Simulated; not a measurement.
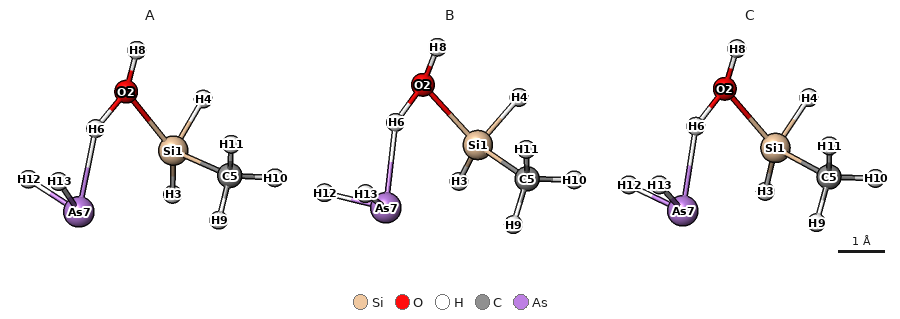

3 geometries from one constrained relaxation of CH9AsOSi, in shuffled order. Style: ball-and-stick. Shown at a tilt.

The reaction that was planned forms Si1–As7, O2–H6 and breaks Si1–O2, H6–As7 (atoms numbered from 1 in input order).

The calculation used RKS PBE0-D4/def2-SVP. Settings: held fixed: the distance between atoms 1 (Si) and 7 (As), the distance between atoms 2 (O) and 6 (H), the distance between atoms 1 (Si) and 2 (O), the distance between atoms 6 (H) and 7 (As), counting from 1; force threshold 0.04 eV/Å; at most 150 steps.

Question: Order the frames from highest to lowest energy.

Answer: A, C, B. They are steps 0, 3, 13, at +26.0 kJ/mol, +10.0 kJ/mol relative to the last. The energy falls by 26.0 kJ/mol in 10 accepted moves (13 points after the start). The largest force component left free by the constraints goes from 1.2 to 0.026 eV/Å. The line search rejected the trial steps at points 6, 8, 10 of the run, counted from 0. The atom that moves furthest after the best rigid fit is H3 (0.42 Å). Largest moves by element: H 0.42 Å, O 0.36 Å, As 0.20 Å, Si 0.16 Å, C 0.10 Å. Some distances before and after: Si1–C5 1.902 → 1.877 Å, Si1–H4 1.494 → 1.516 Å, C5–H10 1.083 → 1.102 Å, C5–H11 1.086 → 1.102 Å. Bond angles that change, for instance: O2–Si1–H3 142.1° → 114.3°, H6–As7–H13 60.4° → 82.0°, O2–Si1–C5 104.7° → 118.3°.

The PBE0-D4/def2-SVP run behind this (13 atoms in its input) took 17 s on 8 threads of Arm Neoverse V2. The command was `dft run in.yaml --threads 8 --pin off --events-out ev --progress --plain --max-ram 19148MiB`. The host was shared, so the time is rough. The program was a development build.
